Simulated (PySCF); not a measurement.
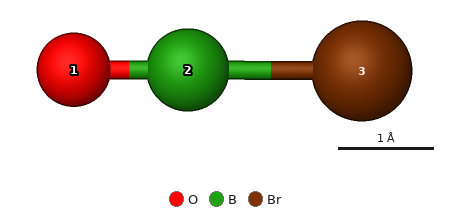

Fig. 1: The input geometry (ball-and-stick view, seen on its broad side; atoms are numbered from 1 in the order of the input).

# NMR shielding calculation of BBrO

System: BBrO (Bromine Oxoborane), SMILES O=BBr.
Method: PBE0/pcJ-1 Br:dyall-v2z common gauge origin NMR shielding, spin-free X2C, Gaussian nuclei, gas phase (PySCF 2.14.0).

Some settings of this run were made unusual or wrong on purpose. The geometry comes from this level: PBE0-D3(BJ)/def2-SVP. Figures and captions count atoms from 1; the log counts them from 0 in places.

Input file
```
{"job": {"kind": "hnmr", "xc": "PBE0", "basis": {"default": "pcJ-1", "Br": "dyall-v2z"}, "rel": "sf", "gauge": [0, 0, 0], "scf": {"max_cycle": 89}}, "charge": 0, "multiplicity": 1}
O     -1.413362     0.297703    -0.034740
B     -0.223180     0.112945    -0.043990
Br     1.591186    -0.176187    -0.057079
```

The first line tells a small driver script what to run in PySCF; the rest is the geometry in Å.

Launch command:
```bash
OMP_NUM_THREADS=1 python <driver script> task.json out
```

What the program printed
```
spin-free SCF
final grid: 35496 points
cycle   1  E = -2705.9615837329  dE =  3.509e-01  |g| = 8.738e-01  |ddm| = 1.768e+00
cycle   2  E = -2705.0372478727  dE =  9.243e-01  |g| = 2.236e+00  |ddm| = 1.730e+00
cycle   3  E = -2706.1076461349  dE = -1.070e+00  |g| = 6.728e-02  |ddm| = 1.403e+00
cycle   4  E = -2706.1088884358  dE = -1.242e-03  |g| = 2.438e-02  |ddm| = 7.679e-02
cycle   5  E = -2706.1090188148  dE = -1.304e-04  |g| = 6.786e-03  |ddm| = 2.152e-02
cycle   6  E = -2706.1090274711  dE = -8.656e-06  |g| = 1.960e-03  |ddm| = 5.374e-03
cycle   7  E = -2706.1090281992  dE = -7.281e-07  |g| = 6.711e-04  |ddm| = 1.825e-03
cycle   8  E = -2706.1090282701  dE = -7.092e-08  |g| = 2.298e-04  |ddm| = 5.930e-04
cycle   9  E = -2706.1090282766  dE = -6.533e-09  |g| = 1.705e-05  |ddm| = 1.270e-04
converged SCF energy = -2706.1090282766
check of the scalar solution
cycle   1  E = -2706.1090282766  dE = -2.706e+03  |FDS-SDF| = 1.705e-05
cycle   2  E = -2706.1090282766  dE =  8.004e-11  |FDS-SDF| = 2.859e-05
converged, E = -2706.1090282766

Field gradients (au) and densities at the nuclei (bohr^-3)
atom        Vxx        Vyy        Vzz        centre      nuclear mean
  0 O      0.2028     0.2029    -0.4056        311.428        311.418
  1 B      0.1273     0.1273    -0.2546         70.951         70.951
  2 Br    -3.0408    -3.0410     6.0817      40813.740      40753.987
without picture change
  2 Br                           6.2860                     66241.045

Core orbital energies (eV)
atom   shell        mean    spread
  2 Br 1s       -13366.465   0.000
  2 Br 2s        -1755.657   0.000
  2 Br 3s         -248.648   0.000
  2 Br 4s          -23.932   0.000
  2 Br 2p        -1547.413   0.078
  2 Br 3p         -182.268   0.287
  2 Br 3d          -72.358   0.326

Shielding tensors (ppm)
atom      isotropic    diamagn.    paramagn.     s11        s22        s33       span
  0 O        89.10      446.11     -357.01     -73.25     -73.24     413.80     487.05
  1 B       159.43      431.38     -271.95     125.05     125.08     228.17     103.13
  2 Br     2878.64     3150.93     -272.29    2728.51    2728.55    3178.88     450.37
```

What the run reported

| quantity | value |
| --- | --- |
| outcome | converged |
| total energy | −2706.109028 hartree |
| HOMO | −9.58 eV |
| LUMO | −0.13 eV |
| dipole moment | 2.91 D |
| isotropic shielding, O | 89.1 ppm |
| isotropic shielding, B | 159.4 ppm |
| isotropic shielding, Br | 2878.6 ppm |
| hardware | 1 CPU thread, shared host |
| wall time | 4.3 s |
| peak memory | 0.53 GiB |

What went wrong

Some settings of this run were drawn to be unusual or wrong; see gauge = [0, 0, 0]. It converged; results that depend on the unusual settings are not reference values.

Hardware: one thread of Arm Neoverse V1. The machine was shared with other jobs.
